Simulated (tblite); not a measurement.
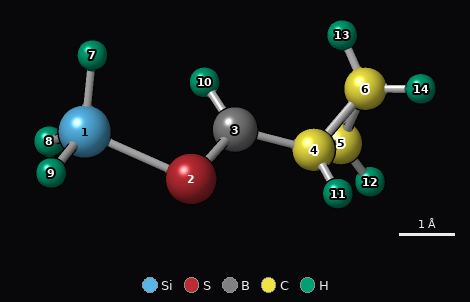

Fig. 1: The structure as given in the input (ball-and-stick view, seen at a tilt; atoms are numbered from 1 in the order of the input). Bond lengths as drawn: B–C 1.55 Å, B–H 1.17 Å, B–S 1.77 Å, C–C 1.45 to 1.55 Å, C–H 1.07 to 1.09 Å, H–Si 1.45 to 1.46 Å and S–Si 2.16 Å.

## Frequency calculation of C3H8BSSi

System: C3H8BSSi, multiplicity 2, SMILES [SiH3]SB[C@H]1[CH]C1.
Method: GFN2-xTB harmonic vibrations, gas phase (tblite 0.8.0).

It belongs to a series of runs on one base structure; here: H removed from sp3 C.

Log:
```
mode    cm-1     km/mol
  1      52.0      0.54
  2      64.0      1.96
  3      81.7      1.25
  4      98.0      2.72
  5     227.0      0.07
  6     264.8      4.98
  7     304.9      0.33
  8     503.9     83.74
  9     530.5     42.13
 10     559.2     29.55
 11     627.5     37.47
 12     695.7     63.90
 13     744.2    159.74
 14     750.4    437.91
 15     771.9    162.55
 16     779.1    183.02
 17     834.6      7.42
 18     846.9      8.11
 19     888.8      6.28
 20    1000.3      1.61
 21    1023.7      4.26
 22    1039.3      2.16
 23    1055.1     27.49
 24    1088.7    335.19
 25    1093.6     23.44
 26    1228.0     68.22
 27    1377.7     44.38
 28    1452.1     15.83
 29    2309.7    295.70
 30    2320.2    138.24
 31    2366.8    182.43
 32    2619.4     92.88
 33    2936.1     36.92
 34    2990.5     42.16
 35    3049.3     21.27
 36    3142.7     42.28
```

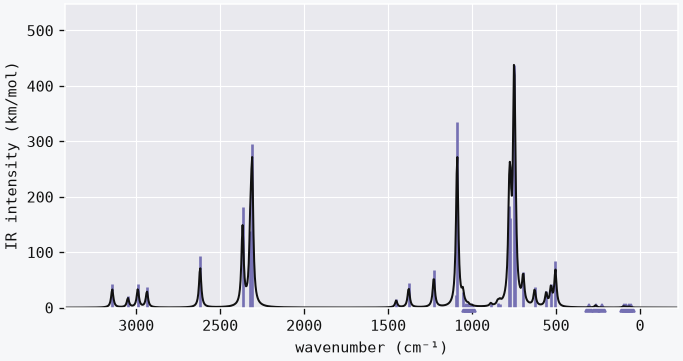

Fig. 2: Harmonic infrared spectrum, unscaled: sticks (degenerate modes added up, dark ones marked on the axis) with a Lorentzian envelope of 16 cm⁻¹ full width, scaled to the tallest stick. 36 modes from 52 to 3143 cm⁻¹, none imaginary. The strongest line is at 750 cm⁻¹ (438 km/mol).

This output came from the following input.

The input:
```
{"job": {"kind": "ir", "xc": "GFN2-xTB", "basis": "xTB"}, "charge": 0, "multiplicity": 2}
Si     3.234300     0.223429     0.153959
S      1.404492     1.073137    -0.617126
B      0.135690    -0.036052    -0.060548
C     -1.334755     0.253148    -0.451648
C     -2.306773    -0.832058    -0.696498
C     -2.449174    -0.116973     0.554047
H      3.138342     0.168165     1.607660
H      3.395269    -1.110105    -0.411411
H      4.236954     1.165143    -0.312136
H      0.421077    -0.962841     0.596613
H     -1.498534     1.156918    -1.041503
H     -2.979976    -0.961970    -1.517302
H     -2.119719    -0.589147     1.469844
H     -3.277871     0.568733     0.703882
```

The first line tells a small driver script what to run in tblite; the rest is the geometry in Å.

Run as:
```bash
OMP_NUM_THREADS=1 python <driver script> task.json out
```

Results in brief:

- outcome: converged
- total energy: −452.6900 eV
- zero-point energy: 59.6390 kcal/mol
- hardware: 1 CPU thread, shared host
- wall time: 1.1 s
- peak memory: 0.18 GiB

Hardware: one thread of Intel Xeon at 2.7 GHz. The machine was shared with other jobs.
